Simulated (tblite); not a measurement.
# IPEA1-xTB run of BSbH4O2 (SMILES O[B](O)[SbH2])

Aim: the vertical singlet–triplet gap of BSbH4O2 at IPEA1-xTB, from 2 runs. 

The results are computed with tblite 0.8.0.

8 further runs of the same task are left out: 8 set aside as unsound or not needed.

## (1) The structure to begin with

The species is BSbH4O2 (8 atoms), meant as a singlet with charge 0. SMILES: `O[B](O)[SbH2]`. The shape comes from a force field and isn't a relaxed structure. This is one conformer, not always the lowest.

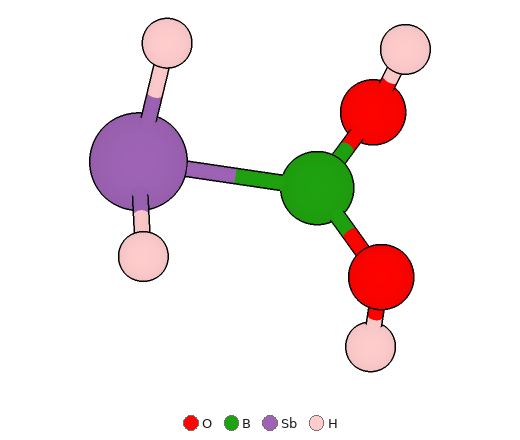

The structure, seen from a chosen angle (oxygen red, boron green, antimony purple, hydrogen pink).

## (2) The polarisability at IPEA1-xTB

Contents of start.xyz:

```xyz
8

O      0.539900     1.258800    -0.856800
B      0.022300     0.477100     0.242500
O      0.357400     0.829400     1.599800
Sb    -1.164500    -1.308400    -0.156100
H     -0.217900     1.974500    -1.009000
H      1.237900     0.358600     1.775500
H     -0.825300    -1.268800    -1.865400
H      0.142200    -2.378200     0.213700
```

Contents of job.py:

```python
import json
import numpy as np
from tblite.interface import Calculator
from tblite.library import ffi
from tblite.interface import symbols_to_numbers

symbols = list(map(str, np.loadtxt("start.xyz", skiprows=2, usecols=0, dtype=str, ndmin=1)))
numbers = np.array(symbols_to_numbers(symbols))
positions = np.loadtxt("start.xyz", skiprows=2, usecols=(1, 2, 3), ndmin=2) / 0.52917721

def dipole(field):
    xtb = Calculator("IPEA1-xTB", numbers, positions, charge=0, uhf=0)
    xtb.set("verbosity", 0)
    xtb.set("accuracy", 0.01)
    xtb.add("spin-polarization", 1.0)
    xtb.add("electric-field", ffi.new("double[3]", list(field)))
    return xtb.singlepoint()

F = 0.001  # field step, atomic units
sp = dipole([0.0, 0.0, 0.0])
alpha = np.array([(dipole(F * v).get('dipole') - dipole(-F * v).get('dipole')) / (2 * F) for v in np.eye(3)])
print(f"E = {sp.get('energy'):.8f} Eh")
print("polarizability tensor (bohr^3)")
for row in alpha:
    print("".join(f"{v:12.4f}" for v in row))
w = np.linalg.eigvalsh((alpha + alpha.T) / 2)
print("principal values", np.round(w, 3), " isotropic %.3f" % w.mean())
out = {k: np.asarray(sp.get(k)).tolist() for k in ("energy", "gradient", "charges", "dipole", "orbital-energies", "orbital-occupations")}
out.update(symbols=symbols, positions=(positions * 0.529177210903).tolist(), alpha=alpha.tolist())
json.dump(out, open("results.json", "w"))
```

Run with:

```console
$ python job.py
```

Output:

```text
E = -15.81941415 Eh
polarizability tensor (bohr^3)
     61.3051      5.9419     10.5027
      5.9417     88.7272      1.4220
     10.5033      1.4220     73.1757
principal values [54.593 77.793 90.822]  isotropic 74.403
```

It took 0.24 s on 1 thread of Intel Xeon Platinum 8259CL at 2.50GHz (Skylake/Cascade Lake), shared host.

## (3) The triplet, same level

Changes to start.xyz since step 2:

```diff
@@ -1,3 +1,3 @@
 8
-
+start geometry
 O      0.539900     1.258800    -0.856800
```

Contents of run.py:

```python
import json
import numpy as np
from tblite.interface import Calculator
from tblite.library import ffi
from tblite.interface import symbols_to_numbers

symbols = list(map(str, np.loadtxt("start.xyz", skiprows=2, usecols=0, dtype=str, ndmin=1)))
numbers = np.array(symbols_to_numbers(symbols))
positions = np.loadtxt("start.xyz", skiprows=2, usecols=(1, 2, 3), ndmin=2) / 0.529177210903

def dipole(field):
    tb = Calculator("IPEA1-xTB", numbers, positions, charge=0, uhf=2)
    tb.set("verbosity", 0)
    tb.set("accuracy", 0.01)
    tb.add("spin-polarization", 1.0)
    tb.add("electric-field", ffi.new("double[3]", list(field)))
    return tb.singlepoint()

F = 0.001  # field step, atomic units
res = dipole([0.0, 0.0, 0.0])
alpha = np.array([(dipole(F * v).get('dipole') - dipole(-F * v).get('dipole')) / (2 * F) for v in np.eye(3)])
print(f"E = {res.get('energy'):.8f} Eh")
print("polarizability tensor (bohr^3)")
for row in alpha:
    print("".join(f"{v:12.4f}" for v in row))
w = np.linalg.eigvalsh((alpha + alpha.T) / 2)
print("principal values", np.round(w, 3), " isotropic %.3f" % w.mean())
out = {k: np.asarray(res.get(k)).tolist() for k in ("energy", "gradient", "charges", "dipole", "orbital-energies", "orbital-occupations")}
out.update(symbols=symbols, positions=(positions * 0.529177210903).tolist(), alpha=alpha.tolist())
json.dump(out, open("results.json", "w"))
```

Run with:

```console
$ python run.py
```

Output:

```text
E = -15.66805863 Eh
polarizability tensor (bohr^3)
     80.9559     15.5044     17.6115
     15.5435    119.4905      7.2940
     17.6421      7.3065     82.4459
principal values [ 63.287  90.821 128.785]  isotropic 94.297
```

Run time: 0.28 s. Hardware: 1 thread of Intel Xeon Platinum 8259CL at 2.50GHz (Skylake/Cascade Lake), shared host.

## (4) What came out

At IPEA1-xTB:

| quantity | value |
| --- | --- |
| singlet: total energy | -15.81941 Eh |
| singlet: dipole moment | 1.39 D |
| singlet: HOMO energy | -10.93 eV |
| singlet: LUMO energy | -6.76 eV |
| singlet: HOMO–LUMO gap | 4.17 eV |
| singlet: largest force on an atom | 5.611 eV/Å |
| singlet: mean static polarisability | 74.4 bohr³ |
| triplet: total energy | -15.66806 Eh |
| triplet: dipole moment | 1.27 D |
| triplet: HOMO energy (as the program lists it) | -6.96 eV |
| triplet: LUMO energy (as the program lists it) | -6.58 eV |
| triplet: largest force on an atom | 4.997 eV/Å |
| triplet: mean static polarisability | 94.3 bohr³ |
| vertical energy of the triplet above the singlet | 4.119 eV |

At this shape the triplet lies 4.12 eV (397 kJ/mol) above the singlet. The largest force (singlet) is 5.61 eV/Å: the shape isn't a stationary point for this species at this level. Mulliken charges (singlet) run from -0.35 on O3 to +0.25 on H6. Mulliken charges (triplet) run from -0.32 on O3 to +0.24 on H6.
